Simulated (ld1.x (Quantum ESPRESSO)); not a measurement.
**Ar: pseudopotential generation**

Argon (Ar, Z = 18), core [Ne], reference valence 3s2 3p6, valence charge 8. Level asked for: PAW potential, PBE, scalar-relativistic, made with ld1.x (Quantum ESPRESSO) 7.5.

Input:
```
 &input
   title='Ar', zed=18., rel=1, dft='PBE', iswitch=3,
   config='[Ar] 3d-2',
   nld=3, rlderiv=1.30, eminld=-4.0, emaxld=5.0, deld=0.02
 /
 &inputp
   pseudotype=3, lpaw=.true., tm=.true., lloc=-1, rcloc=1.15,
   nlcc=.true., new_core_ps=.true., rcore=0.55,
   which_augfun='BESSEL', rmatch_augfun=0.70,
   file_pseudopw='Ar.UPF', file_wfcaegen='ae.wfc', file_wfcncgen='nc.wfc', file_beta='beta', file_chi='chi', file_wfcusgen='us.wfc'
 /
6
3S  1  0   2.00   0.00  0.95  1.10  0.0
3S  1  0   0.00  -0.55  0.95  1.10  0.0
3P  2  1   6.00   0.00  0.85  1.20  0.0
3P  2  1   0.00  -0.40  0.85  1.20  0.0
3D  3  2  -2.00   0.45  0.65  0.85  0.0
3D  3  2  -2.00   2.50  0.65  0.85  0.0
 &test
   configts(1)='3s2 3p6'
 /
```

Run as:
```bash
ld1.x < Ar.in > Ar.out
```

Output:
```
     Program LD1 v.7.5
     --------------------------- All-electron run ----------------------------

     Ar
     scalar relativistic calculation

     atomic number is 18.00
     dft =PBE   lsd =0 sic =0 latt =0  beta=0.20 tr2=1.0E-14
     Exchange-correlation= PBE
                           (   1   4   3   4   0   0   0)
     mesh =1161 r(mesh) = 100.44680 a.u. xmin = -7.00 dx = 0.01250
     1 Ry =  13.60569312 eV, c = 137.03599908

     n l     nl                  e(Ry)          e(Ha)          e(eV)
     1 0     1S 1( 2.00)      -229.3420      -114.6710     -3120.3571
     2 0     2S 1( 2.00)       -21.8284       -10.9142      -296.9909
     2 1     2P 1( 6.00)       -16.8963        -8.4482      -229.8865
     3 0     3S 1( 2.00)        -1.7851        -0.8925       -24.2869
     3 1     3P 1( 6.00)        -0.7548        -0.3774       -10.2700

     final scf error:  7.7E-15 reached in  28 iterations

     Etot =   -1058.461437 Ry,    -529.230718 Ha,  -14401.101490 eV

     Ekin =    1063.977139 Ry,     531.988569 Ha,   14476.146440 eV
     Encl =   -2525.526578 Ry,   -1262.763289 Ha,  -34361.539594 eV
     Eh   =     464.720106 Ry,     232.360053 Ha,    6322.839155 eV
     Exc  =     -61.632104 Ry,     -30.816052 Ha,    -838.547492 eV

     normalization and overlap integrals

     s(1S/1S) =  1.000000  <r> =   0.0857  <r2> =    0.0099  r(max) =   0.0563
     s(2S/2S) =  1.000000  <r> =   0.4141  <r2> =    0.2035  r(max) =   0.3403
     s(2P/2P) =  1.000000  <r> =   0.3767  <r2> =    0.1764  r(max) =   0.2821
     s(3S/3S) =  1.000000  <r> =   1.4063  <r2> =    2.3034  r(max) =   1.1731
     s(3P/3P) =  1.000000  <r> =   1.6641  <r2> =    3.3458  r(max) =   1.2964

     ------------------------ End of All-electron run ------------------------

     --------------------- Generating PAW atomic setup --------------------

      Generating local potential from pseudized AE potential:
      Matching radius rcloc =   1.1500

      Local pseudo, rcloc= 1.144 Estimated cut-off energy=    18.73 Ry

      Computing core charge for nlcc:

       r > 0.55 : true rho core
      Core charge pseudized with two Bessel functions
      Integrated core pseudo-charge :   7.71
      Wfc-us  3S rcutus= 1.088  Estimated cut-off energy=    36.42 Ry
      Wfc-us  3S rcutus= 1.088  Estimated cut-off energy=    38.10 Ry
      Wfc-us  3P rcutus= 1.203  Estimated cut-off energy=    51.08 Ry
      Wfc-us  3P rcutus= 1.203  Estimated cut-off energy=    51.63 Ry
      Wfc-us  3D rcutus= 0.848  Estimated cut-off energy=   148.07 Ry
      Wfc-us  3D rcutus= 0.848  Estimated cut-off energy=   151.01 Ry

     Required augmentation: BESSEL   radius:    0.700000
     Suggested rho cutoff for augmentation: 201.09 Ry

 %%%%%%%%%%%%%%%%%%%%%%%%%%%%%%%%%%%%%%%%%%%%%%%%%%%%%%%%%%%%%%%%%%%%%%%%%%%%%%
     Error in routine new_paw_hamiltonian (1):
     negative rho
 %%%%%%%%%%%%%%%%%%%%%%%%%%%%%%%%%%%%%%%%%%%%%%%%%%%%%%%%%%%%%%%%%%%%%%%%%%%%%%

     stopping ...
```

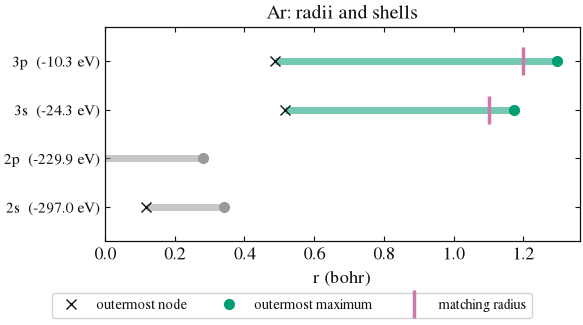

Fig. 1: Outer shells of the all-electron reference atom: each bar runs from the outermost node (or the nucleus) to the outermost maximum of u(r); the tick is the radius chosen for the pseudo-wave. Shells without a tick have no pseudo-wave of their own. Levels, nodes and maxima are from ld1.x, scalar-relativistic.

- Radii against the shells: 3s: 1.10 bohr, between node and maximum; 3p: 1.20 bohr, between node and maximum.

Outcome:

- outcome: ended with an error
- hardware: 1 CPU thread, shared host
- wall time: 0.6 s

What went wrong:

The generator stopped with the message “new_paw_hamiltonian: negative rho”. In words: the spherical valence density built from the smooth waves and the augmentation charge turned negative at some radius.
